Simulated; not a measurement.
# MgSb2: a trial structure relaxed, part 2 of 2

Aim: relax MgSb2 from this start, cadmium chloride type (R-3m, No. 166), and see where it ends.

DFT PBE, scalar-relativistic, plane waves, PAW.

## Step 4: Full relaxation

The input, input.yaml:

```yaml
crystal:
  lattice:
    - [2.0570179657, 1.1876198762, 5.7611284942]
    - [-2.0570179657, 1.1876198762, 5.7611284942]
    - [0.0, -2.3752397524, 5.7611284942]
  atoms:
    - { symbol: Mg, position: [0.0, 0.0, 0.0] }
    - { symbol: Sb, position: [0.7783138744, 0.7783138744, 0.7783138744] }
    - { symbol: Sb, position: [0.2216861256, 0.2216861256, 0.2216861256] }
basis:
  ecutwfc: 420
kpoints:
  mp_grid: { grid: [12, 12, 12] }
hamiltonian:
  xc: pbe
scf:
  occupations: { method: gaussian, width: 0.1 }
output:
  forces: true
  stress: true
  eigenvalues: true
relax:
  adjacent_minimum: "off"
  f_tol: 0.01
  max_steps: 80
  cell: { stress_tol: 0.05 }
```

Run with:

```console
$ dft run input.yaml --threads 1 --pin off --max-ram 2560MiB --backend cpu --events-out ev --progress --plain --runs-dir out
```

Log:

```text
Warning: RAYON_NUM_THREADS=1 ignored (pool sized by the plan → 1); use --threads N
basis.fft_grid_basis auto: the FFT boxes are laid along the combinations [[1, 0, -1], [0, 1, -1], [0, 0, 1]] of the cell's own vectors, 4.114, 4.114 and 6.232 Å long. The dense box has 30×30×45 points. Along the cell's own vectors, as sized, it would have 45×45×45, 2.25 times as many. Of the 12 symmetry operations that the crystal satisfies within crystal.symmetry.tolerance (time reversal apart; of a slab, those that keep its plane) the dense box along the cell's own vectors carries 12, and the one as laid loses 8 of those. basis.fft_grid_basis: typed keeps the cell's own vectors: state it where this run's energies or levels are differenced outside the engine with another run's, or held beside a run that keeps those vectors.
Engine: dft, x86_64-unknown-linux-gnu
Pseudopotentials: kind: paw
Pseudopotential: Mg, paw, valence charge 10, recommended cutoff 420 eV (normal), Mg.paw
Pseudopotential: Sb, paw, valence charge 15, recommended cutoff 420 eV (normal), Sb.paw
Functional definition: PBE
  parameter kappa = 0.804
  parameter beta = 0.06672455060314922
  exchange = pbe_x(kappa = kappa, mu = beta*pi^2/3)
  correlation = pbe_c(beta = beta)
Crystal: 3 atoms, lattice volume = 84.445 Å³
Basis set: ecut = 420 eV, 1633 PW (Γ), FFT grids on a1−a3, a2−a3, a3, exchange–correlation on 60×60×90 points (8 copies of the dense FFT grid, shifted against one another)
Bands: 24, of which v1, the nominal top of the filled ones, is band 20 counted from 1 (19 counted from 0)
Symmetry: 12 space group operations
Space group: R-3m (ITA 166), of the structure as read, at distance tolerance 4.4e-5 Å
k-points: 189 of 1728
Non-local potential: Mg, projectors of the file, l = 0: 3, l = 1: 2, l = 2: 1
Non-local potential: Sb, projectors of the file, l = 0: 2, l = 1: 2, l = 2: 2, l = 3: 2
PAW form: soft (Blöchl's): semilocal exchange-correlation on the pseudo side does not see the compensation charge
PAW one-centre angular grid: Mg, 110 points (default); XC on 64 Gauss nodes
PAW one-centre angular grid: Sb, 590 points (default); XC on 64 Gauss nodes
Initial density: superposition of atomic densities (neutral atoms: chi_scale 0, normalization atom), corrected by the library's trained network
Initial wavefunctions: pseudopotential atomic-orbital guess
Functional: x = pbe(κ = 0.804, μ = 0.2195149727645171), c = pbe(β = 0.06672455060314922)
SCF iter   1: F=—  HF=-14892.738767 eV  |F-HF|=—  |Δ(HF+E_count)|=         —  Δρ=1.60e-3  dr2=1.73e-3  ethr=1.77e-3  ⟨swp⟩=6.1  Hψ=20765  notcnv=0
preconditioner: auto → Kerker (q_TF=auto, 2.409 Å⁻¹)  [metal: Δε(μ)=0.008 eV  Ē_g=7.362 eV  σ=0.100 eV  W_gap=0.05  n_scr=22 (ndim 8)  ℏωp=14.0 eV  f_vac=0.000  D(μ)=1.72/eV (n_scr^D=14)]
SCF iter   2: F=—  HF=-14892.737252 eV  |F-HF|=—  |Δ(HF+E_count)|=   1.51e-3  Δρ=1.01e-3  dr2=9.93e-4  ethr=4.31e-6  ⟨swp⟩=2.8  Hψ=11675  notcnv=0
SCF iter   3: F=—  HF=-14892.737501 eV  |F-HF|=—  |Δ(HF+E_count)|=   2.49e-4  Δρ=4.77e-4  dr2=2.41e-4  ethr=2.48e-6  ⟨swp⟩=2.0  Hψ=7535  notcnv=0
SCF iter   4: F=—  HF=-14892.737512 eV  |F-HF|=—  |Δ(HF+E_count)|=   1.10e-5  Δρ=2.80e-4  dr2=6.68e-5  ethr=6.03e-7  ⟨swp⟩=2.0  Hψ=5370  notcnv=0
SCF iter   5: F=—  HF=-14892.737482 eV  |F-HF|=—  |Δ(HF+E_count)|=   3.01e-5  Δρ=4.49e-5  dr2=2.68e-6  ethr=1.67e-7  ⟨swp⟩=2.0  Hψ=7536  notcnv=0
SCF iter   6: F=—  HF=-14892.737482 eV  |F-HF|=—  |Δ(HF+E_count)|=   5.80e-7  Δρ=2.56e-5  dr2=3.16e-7  ethr=6.70e-9  ⟨swp⟩=2.0  Hψ=7560  notcnv=0
SCF iter   7: F=-14892.737482 eV  HF=-14892.737482 eV  |F-HF|=6.35e-8  |Δ(HF+E_count)|=   1.55e-7  Δρ=1.11e-5  dr2=6.40e-8  ethr=2.50e-10  ⟨swp⟩=6.0  Hψ=20665  notcnv=0
SCF 1 converged in 7 iterations: F = -14892.737482 eV  dr2 = 6.40e-8
relax step   1: F+E_penalty+E_count = -14892.73748205 eV  Δ(F+E_penalty+E_count) = +0.000e0 eV  max|allowed force component| = 4.207e-2 eV/Å  Δτ_max = 0.0000 Å  P = -0.003 GPa  Ω = 84.445 Å³  (7 SCF iters, dr2 threshold 1.00e-7 eV, accepted)
Crystal: 3 atoms, lattice volume = 84.508 Å³
Initial density: handed on by an earlier stage of this run
Initial wavefunctions: those handed on with the density
iter 1 solved again at ethr=1.87e-7 eV; its pass at ethr=3.10e-3 eV (dr2=7.50e-5 eV) is discarded
SCF iter   1: F=—  HF=-14892.738451 eV  |F-HF|=—  |Δ(HF+E_count)|=         —  Δρ=3.20e-4  dr2=5.81e-5  ethr=1.87e-7  ⟨swp⟩=3.0  Hψ=27125  notcnv=0
preconditioner: auto → Kerker (q_TF=auto, 2.409 Å⁻¹)  [metal: Δε(μ)=0.005 eV  Ē_g=7.354 eV  σ=0.100 eV  W_gap=0.03  n_scr=22 (ndim 8)  ℏωp=14.0 eV  f_vac=0.000  D(μ)=1.71/eV (n_scr^D=14)]
SCF iter   2: F=—  HF=-14892.738452 eV  |F-HF|=—  |Δ(HF+E_count)|=   1.09e-6  Δρ=1.98e-4  dr2=2.48e-5  ethr=1.45e-7  ⟨swp⟩=1.0  Hψ=4538  notcnv=0
SCF iter   3: F=—  HF=-14892.738455 eV  |F-HF|=—  |Δ(HF+E_count)|=   2.71e-6  Δρ=2.38e-5  dr2=7.08e-7  ethr=6.19e-8  ⟨swp⟩=2.0  Hψ=5955  notcnv=0
SCF iter   4: F=-14892.738455 eV  HF=-14892.738455 eV  |F-HF|=1.38e-8  |Δ(HF+E_count)|=   1.36e-7  Δρ=5.57e-6  dr2=5.63e-8  ethr=2.77e-10  ⟨swp⟩=6.9  Hψ=22423  notcnv=0
SCF 2 converged in 4 iterations: F = -14892.738455 eV  dr2 = 5.63e-8
relax step   2: F+E_penalty+E_count = -14892.73845484 eV  Δ(F+E_penalty+E_count) = -9.728e-4 eV  max|allowed force component| = 6.876e-3 eV/Å  Δτ_max = 0.0085 Å  P = -0.091 GPa  Ω = 84.508 Å³  energy of the carried Pulay correction = -9.245e-6 eV  (4 SCF iters, dr2 threshold 1.11e-7 eV, accepted)
Crystal: 3 atoms, lattice volume = 84.386 Å³
iter 1 solved again at ethr=6.81e-7 eV; its pass at ethr=3.10e-3 eV (dr2=2.72e-4 eV) is discarded
SCF iter   1: F=—  HF=-14892.739238 eV  |F-HF|=—  |Δ(HF+E_count)|=         —  Δρ=4.88e-4  dr2=2.91e-4  ethr=6.81e-7  ⟨swp⟩=3.0  Hψ=29301  notcnv=0
preconditioner: auto → Kerker (q_TF=auto, 2.409 Å⁻¹)  [metal: Δε(μ)=0.030 eV  Ē_g=7.358 eV  σ=0.100 eV  W_gap=0.16  n_scr=22 (ndim 8)  ℏωp=14.0 eV  f_vac=0.000  D(μ)=1.67/eV (n_scr^D=8)]
SCF iter   2: F=—  HF=-14892.739245 eV  |F-HF|=—  |Δ(HF+E_count)|=   7.46e-6  Δρ=3.24e-4  dr2=1.63e-4  ethr=6.81e-7  ⟨swp⟩=1.0  Hψ=4536  notcnv=0
SCF iter   3: F=—  HF=-14892.739241 eV  |F-HF|=—  |Δ(HF+E_count)|=   3.77e-6  Δρ=5.70e-5  dr2=9.87e-6  ethr=4.08e-7  ⟨swp⟩=2.0  Hψ=5270  notcnv=0
SCF iter   4: F=—  HF=-14892.739240 eV  |F-HF|=—  |Δ(HF+E_count)|=   1.60e-6  Δρ=1.73e-5  dr2=6.58e-7  ethr=2.47e-8  ⟨swp⟩=2.0  Hψ=5498  notcnv=0
SCF iter   5: F=-14892.739240 eV  HF=-14892.739240 eV  |F-HF|=2.44e-8  |Δ(HF+E_count)|=   3.73e-8  Δρ=5.93e-6  dr2=4.26e-8  ethr=5.93e-10  ⟨swp⟩=6.5  Hψ=21784  notcnv=0
SCF 3 converged in 5 iterations: F = -14892.739240 eV  dr2 = 4.26e-8
relax step   3: F+E_penalty+E_count = -14892.73923985 eV  Δ(F+E_penalty+E_count) = -7.850e-4 eV  max|allowed force component| = 1.722e-2 eV/Å  Δτ_max = 0.0083 Å  P = +0.024 GPa  Ω = 84.386 Å³  energy of the carried Pulay correction = +8.646e-6 eV  (5 SCF iters, dr2 threshold 2.37e-7 eV, accepted)
Crystal: 3 atoms, lattice volume = 84.353 Å³
iter 1 solved again at ethr=1.16e-8 eV; its pass at ethr=3.10e-3 eV (dr2=4.62e-6 eV) is discarded
SCF iter   1: F=—  HF=-14892.739288 eV  |F-HF|=—  |Δ(HF+E_count)|=         —  Δρ=6.15e-5  dr2=5.18e-6  ethr=1.16e-8  ⟨swp⟩=3.0  Hψ=26737  notcnv=0
preconditioner: auto → Kerker (q_TF=auto, 2.409 Å⁻¹)  [metal: Δε(μ)=0.014 eV  Ē_g=7.361 eV  σ=0.100 eV  W_gap=0.08  n_scr=22 (ndim 8)  ℏωp=14.0 eV  f_vac=0.000  D(μ)=1.67/eV (n_scr^D=8)]
SCF iter   2: F=—  HF=-14892.739288 eV  |F-HF|=—  |Δ(HF+E_count)|=   3.81e-7  Δρ=4.15e-5  dr2=2.95e-6  ethr=1.16e-8  ⟨swp⟩=1.0  Hψ=4536  notcnv=0
SCF iter   3: F=—  HF=-14892.739288 eV  |F-HF|=—  |Δ(HF+E_count)|=   2.95e-7  Δρ=8.72e-6  dr2=8.32e-8  ethr=7.39e-9  ⟨swp⟩=2.0  Hψ=5446  notcnv=0
SCF iter   4: F=-14892.739288 eV  HF=-14892.739288 eV  |F-HF|=4.51e-9  |Δ(HF+E_count)|=   4.82e-9  Δρ=2.88e-6  dr2=1.57e-8  ethr=4.99e-11  ⟨swp⟩=5.3  Hψ=18224  notcnv=0
SCF 4 converged in 4 iterations: F = -14892.739288 eV  dr2 = 1.57e-8
relax step   4: F+E_penalty+E_count = -14892.73928771 eV  Δ(F+E_penalty+E_count) = -4.786e-5 eV  max|allowed force component| = 6.348e-4 eV/Å  Δτ_max = 0.0007 Å  P = +0.013 GPa  Ω = 84.353 Å³  energy of the carried Pulay correction = +1.345e-5 eV  (4 SCF iters, dr2 threshold 1.99e-8 eV, accepted)
Initial wavefunctions: pseudopotential atomic-orbital guess (no wavefunctions were taken with the density)
iter 1 solved again at ethr=3.45e-7 eV; its pass at ethr=3.10e-3 eV (dr2=1.38e-4 eV) is discarded
SCF iter   1: F=—  HF=-14892.739264 eV  |F-HF|=—  |Δ(HF+E_count)|=         —  Δρ=1.84e-5  dr2=3.37e-8  ethr=3.45e-7  ⟨swp⟩=3.0  Hψ=34045  notcnv=0
eigensolver tolerance schedule: the retry pair's looser diagonalisation over-reported the residual by 4096.66 of it (diagonalisation noise at 0.84 of the residual, at the tolerance the schedule requests for it); recorded, not acted on — ethr = c·dr2/N_el stays at c = 1.0e-1
SCF iter   2: F=—  HF=-14892.739264 eV  |F-HF|=—  |Δ(HF+E_count)|=   3.71e-7  Δρ=9.62e-6  dr2=1.33e-8  ethr=8.42e-11  ⟨swp⟩=3.0  Hψ=10291  notcnv=0
SCF iter   3: F=—  HF=-14892.739265 eV  |F-HF|=—  |Δ(HF+E_count)|=   4.77e-7  Δρ=9.62e-7  dr2=2.20e-9  ethr=3.34e-11  ⟨swp⟩=2.0  Hψ=5663  notcnv=0
SCF iter   4: F=—  HF=-14892.739265 eV  |F-HF|=—  |Δ(HF+E_count)|=   1.36e-9  Δρ=7.41e-7  dr2=6.79e-10  ethr=5.51e-12  ⟨swp⟩=2.1  Hψ=5776  notcnv=0
SCF iter   5: F=-14892.739265 eV  HF=-14892.739265 eV  |F-HF|=1.46e-11  |Δ(HF+E_count)|=   1.98e-9  Δρ=1.61e-7  dr2=1.58e-11  ethr=1.00e-12  ⟨swp⟩=5.6  Hψ=25532  notcnv=0
SCF 5 converged in 5 iterations: F = -14892.739265 eV  dr2 = 1.58e-11
relax step   5: F+E_penalty+E_count = -14892.73926490 eV  Δ(F+E_penalty+E_count) = +2.281e-5 eV  max|allowed force component| = 6.458e-4 eV/Å  Δτ_max = 0.0000 Å  P = +0.013 GPa  Ω = 84.353 Å³  stress off target by 1.29e-2 GPa  SCF on the basis re-selected at this cell (its energy is not comparable with the rows above)  (5 SCF iters)
basis re-selected at this cell: Δ(F+E_penalty+E_count) = +2.281e-5 eV, ΔP = -0.000 GPa vs the last step (what re-selecting the basis moved, of the pressure what is left beyond the Pulay correction that the steps carried, after the strain that the cell walked since its last selection, with what the two solves' SCF thresholds leave and, on support functions, any second-order correction that the steps lacked; it is no measure of the basis error at this ecutwfc). This SCF's stress stands 1.29e-2 GPa from its target on what of the cell is left free (relax.cell.stress_tol is 5.00e-2 GPa) and its largest allowed force component is 6.46e-4 eV/Å (relax.f_tol is 1.00e-2 eV/Å): within both
SCF converged after 5 iterations
Free energy (F): -14892.739265 eV
Harris-Foulkes:  -14892.739265 eV  (|F-HF|=1.46e-11)
Internal energy: -14892.730909 eV  (E = F + TS)
E sigma→0 (E₀):  -14892.735087 eV
Entropy (-TS):   -0.008356 eV (-2.785 meV/atom)
Fermi energy:    8.586322 eV
--- Per-component energies (eV) ---
  E_band       = -708.286015
  E_kinetic    = 488.382172
  E_local      = -4871.946619  (includes V_loc(G=0)·N_el)
  E_nonlocal   = 820.307768
  E_hartree    = 2051.083361
  E_xc         = -305.018826
  E_vxc        = -228.821174  (∫ρ·V_xc dr)
  E_paw        = -9443.821617  (= ΣΔE_a)
  E_vpaw       = -1018.374985  (= ΣTr[D̂ρ^β])
  E_aug_tail   = -0.000006  (compensation charges beyond the density's cutoff)
  E_ewald      = -3631.717143
  E_smearing   = -0.008356  (= −TS)
  E_closure    = -0.000000  (closes the sum)
  Σ components = -14892.739265   (vs F -14892.739265, Δ=0.00e0)
--- Forces (eV/Å), atoms counted from 1 ---
  atom   1  Mg    -0.00000000     0.00000000     0.00000000
  atom   2  Sb    -0.00000000     0.00000000     0.00064583
  atom   3  Sb     0.00000000    -0.00000000    -0.00064583
  max |Σ_I F_I| component: 1.08e-19 eV/Å
--- Stress (GPa, compression-positive) ---
        0.012932       0.000000      -0.000000
        0.000000       0.012932       0.000000
       -0.000000      -0.000000       0.011713
  P = ⅓ Tr σ = 0.0125 GPa (0.125 kbar)
--- Band table (eV; the first three rows and the last of 189) ---
  k-point 0: bands = ["-67.7940", "-34.5519", "-34.5484", "-34.5484", "-20.5829", "-20.5829", "-20.5473", "-20.5353", "-20.5353", "-20.4902", "-20.4825", "-20.4825", "-20.4387", "-20.4387", "-3.1928", "0.8078", "4.0516", "7.9592", "7.9592", "9.6067", "10.2318", "10.2318", "12.8291", "13.2469"]
  k-point 1: bands = ["-67.7940", "-34.5519", "-34.5485", "-34.5484", "-20.5826", "-20.5810", "-20.5464", "-20.5352", "-20.5341", "-20.4907", "-20.4831", "-20.4827", "-20.4410", "-20.4389", "-3.1202", "0.8116", "4.1477", "7.2739", "7.8357", "9.6998", "10.1268", "10.1398", "12.5487", "13.3031"]
  k-point 2: bands = ["-67.7940", "-34.5518", "-34.5486", "-34.5485", "-20.5820", "-20.5757", "-20.5444", "-20.5341", "-20.5305", "-20.4924", "-20.4846", "-20.4830", "-20.4475", "-20.4391", "-2.9048", "0.8060", "4.4242", "6.2070", "7.5438", "8.6946", "9.8785", "10.2884", "12.1842", "13.2327"]
  k-point 188: bands = ["-67.7940", "-34.5519", "-34.5484", "-34.5484", "-20.5817", "-20.5817", "-20.5481", "-20.5352", "-20.5352", "-20.4894", "-20.4827", "-20.4827", "-20.4398", "-20.4398", "-2.8841", "-0.4224", "7.2910", "7.6745", "8.0446", "8.0446", "9.8248", "9.8248", "12.1781", "13.3693"]
--- Relaxed structure (4 steps of the walk, 4 accepted, 1 SCFs on fresh bases) ---
  F+E_penalty+E_count = -14892.73926490 eV   max|allowed force component| = 6.458e-4 eV/Å   (the final SCF, on the basis selected at the relaxed cell)
  cell:  # Å, volume = 84.3534 Å³
    - [2.0708377038877686, 1.1955987057876296, 5.6783214569437135]
    - [-2.0708377038877686, 1.1955987057876296, 5.6783214569437135]
    - [1.5899157932203462e-35, -2.3911974115752592, 5.6783214569437135]
  atoms:
    - { symbol: Mg, position: [1.3382590100558214e-19, 1.3382590100558217e-19, 1.3382590100558212e-19] }
    - { symbol: Sb, position: [0.7772997194566665, 0.7772997194566665, 0.7772997194566665] }
    - { symbol: Sb, position: [0.22270028054333357, 0.22270028054333357, 0.22270028054333357] }
```

Run time: 2 min. Hardware: 1 thread of AMD EPYC 7R43 (Zen 3), shared host; peak memory 0.6 GiB.

The steps of the relaxation:

| step | E - E(step 1) (eV/cell) | largest force component (eV/Å) | pressure (GPa) | volume (Å³) |
| --- | --- | --- | --- | --- |
| 1 | 0.0000 | 0.0421 | 0.00 | 84.45 |
| 2 | -0.0010 | 0.0069 | -0.09 | 84.51 |
| 3 | -0.0018 | 0.0172 | 0.02 | 84.39 |
| 4 | -0.0018 | 0.0006 | 0.01 | 84.35 |
| 5 | -0.0018 | 0.0006 | 0.01 | 84.35 |

Step 1 is the start. Step 5 repeats the geometry before it on a plane-wave basis chosen anew for that cell, so its energy need not be comparable with the rows above.

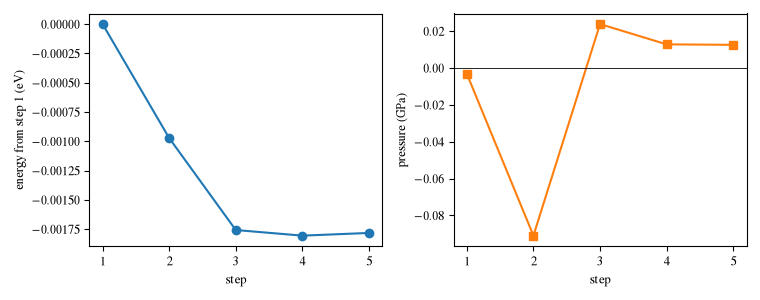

Energy and pressure along the relaxation.

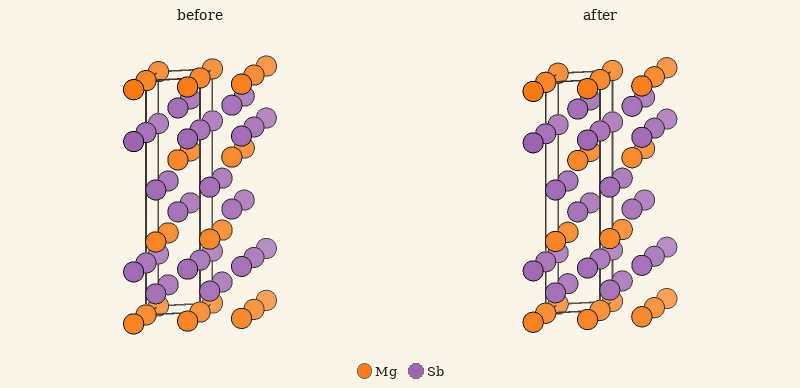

The structure before (left) and after (right) the relaxation, drawn at the same scale.

Lengths and angles in the start's conventional setting:

|  | before | after | change |
| --- | --- | --- | --- |
| a (Å) | 4.114 | 4.142 | +0.7 % |
| b (Å) | 4.114 | 4.142 | +0.7 % |
| c (Å) | 17.283 | 17.035 | -1.4 % |
| volume (Å³/atom) | 28.15 | 28.12 | -0.1 % |
| shortest distance (Å) | 3.043 | 3.045 | +0.1 % |
| space group (0.01 Å) | R-3m | R-3m | same |

The run keeps the 12 symmetry operations of the start, so it could not have lowered the symmetry.

## Step 5: Changing settings: mp_grid.grid [18, 18, 18], accuracy low, ecutwfc left out

The input, input.yaml:

```yaml
crystal:
  lattice:
    - [2.0708377039, 1.1955987058, 5.6783214569]
    - [-2.0708377039, 1.1955987058, 5.6783214569]
    - [0.0, -2.3911974116, 5.6783214569]
  atoms:
    - { symbol: Mg, position: [0.0, 0.0, 0.0] }
    - { symbol: Sb, position: [0.7772997195, 0.7772997195, 0.7772997195] }
    - { symbol: Sb, position: [0.2227002805, 0.2227002805, 0.2227002805] }
kpoints:
  mp_grid: { grid: [18, 18, 18] }
hamiltonian:
  xc: pbe
scf:
  occupations: { method: gaussian, width: 0.1 }
output:
  forces: true
  eigenvalues: true
  stress: true
accuracy: low
```

Run with:

```console
$ dft run input.yaml --threads 1 --pin off --max-ram 2560MiB --backend cpu --events-out ev --progress --plain --runs-dir out
```

Log, cut to the lines that bear on the results:

```text
Warning: RAYON_NUM_THREADS=1 ignored (pool sized by the plan → 1); use --threads N
[...]
[... 4 set-up lines as earlier in the session ...]
[...]
Crystal: 3 atoms, lattice volume = 84.353 Å³
Basis set: ecut = 420 eV, 1633 PW (Γ), FFT grids on a1−a3, a2−a3, a3, exchange–correlation on 60×60×90 points (8 copies of the dense FFT grid, shifted against one another)
Bands: 24, of which v1, the nominal top of the filled ones, is band 20 counted from 1 (19 counted from 0)
[... 2 set-up lines as earlier in the session ...]
k-points: 580 of 5832
[...]
SCF iter   1: F=—  HF=-14892.741307 eV  |F-HF|=—  |Δ(HF+E_count)|=         —  Δρ=1.52e-3  dr2=1.32e-3  ethr=1.77e-3  ⟨swp⟩=6.1  Hψ=63840  notcnv=0
[...]
SCF iter   7: F=-14892.740099 eV  HF=-14892.740099 eV  |F-HF|=2.72e-8  |Δ(HF+E_count)|=   9.66e-9  Δρ=7.49e-6  dr2=4.05e-8  ethr=2.50e-10  ⟨swp⟩=6.0  Hψ=63314  notcnv=0
[...]
SCF converged after 7 iterations
Free energy (F): -14892.740099 eV
[...]
E sigma→0 (E₀):  -14892.736347 eV
Entropy (-TS):   -0.007503 eV (-2.501 meV/atom)
Fermi energy:    8.583642 eV
[...]
--- Forces (eV/Å), atoms counted from 1 ---
  atom   1  Mg    -0.00000000     0.00000000    -0.00000000
  atom   2  Sb    -0.00000000     0.00000000    -0.00306266
  atom   3  Sb     0.00000000    -0.00000000     0.00306266
[...]
--- Stress (GPa, compression-positive) ---
        0.048069      -0.000000      -0.000000
       -0.000000       0.048069      -0.000000
       -0.000000      -0.000000      -0.035455
  P = ⅓ Tr σ = 0.0202 GPa (0.202 kbar)
--- Band table (eV; the first three rows and the last of 580) ---
[... band rows left out ...]
[...]
```

Wall time 90 s (1 thread of AMD EPYC 7R43 (Zen 3), shared host); peak memory 1 GiB.

| run | ending | energy change | pressure (GPa) | gap (eV) | force (eV/Å) | cycles | time |
| --- | --- | --- | --- | --- | --- | --- | --- |
| step 4 | converged | 0 | 0.0 | 0.00 | 0.00 | - | 2 min |
| variant | converged | -0.3 meV/atom | 0.0 | 0.00 | 0.00 | 7 | 90 s |

Changing the k-point mesh and accuracy level leaves the energy as it was (-0.3 meV/atom).

## Step 6: Results

This closing draws on all 2 parts. Changes of volume or cell count from the first structure of part 1.

Formation energies count from the elements, computed with the same settings in runs not shown here.

| quantity | value |
| --- | --- |
| cell (conventional) | a = 4.142 Å, b = 4.142 Å, c = 17.035 Å, α = 90.00°, β = 90.00°, γ = 120.00° |
| space group | R-3m (No. 166) |
| volume | 28.12 Å³/atom |
| gap on the mesh | none (metal) |
| formation energy from the elements | +0.014 eV/atom |

In words: The space group stayed R-3m, and from the first guess the volume went from 27.74 to 28.12 Å³/atom. The formation energy of +0.01 eV/atom is positive, so the elements lie lower than this structure; another structure of the compound can lie lower. Spin-orbit coupling is left out for Sb.
